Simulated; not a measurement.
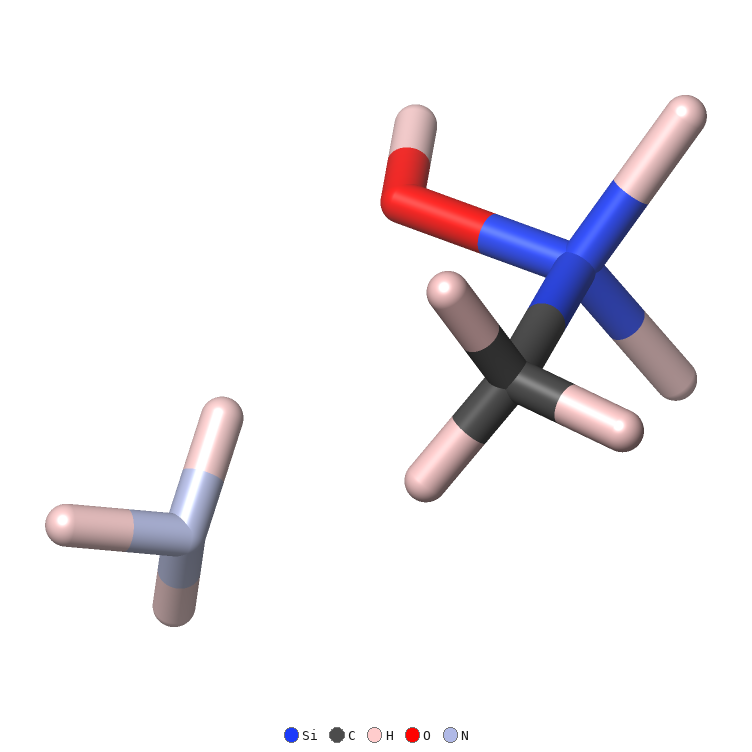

Stick drawing of a structure. Every bond is drawn as one stick, whatever its order.

The computed structure is the end point of a PBE0-D4/def2-TZVP optimisation.

What is the molecular formula?

CH9NOSi, 13 atoms: 1 carbon, 9 hydrogen, 1 nitrogen, 1 oxygen and 1 silicon. Judged by distances it falls into 2 fragments: CH6OSi, NH3.

How many bonds of each kind are drawn?

3 N–H, 3 C–H, 2 Si–H, 1 C–Si, 1 O–H, 1 O–Si. Sticks follow a distance rule.

Which point group does it belong to?

C1.

Time and hardware: the PBE0-D4/def2-TZVP run behind this (13 atoms in its input) took 4.4 min of wall time on 4 threads of Intel Xeon at 2.5 GHz. The host was shared with other jobs. The program was a development build.
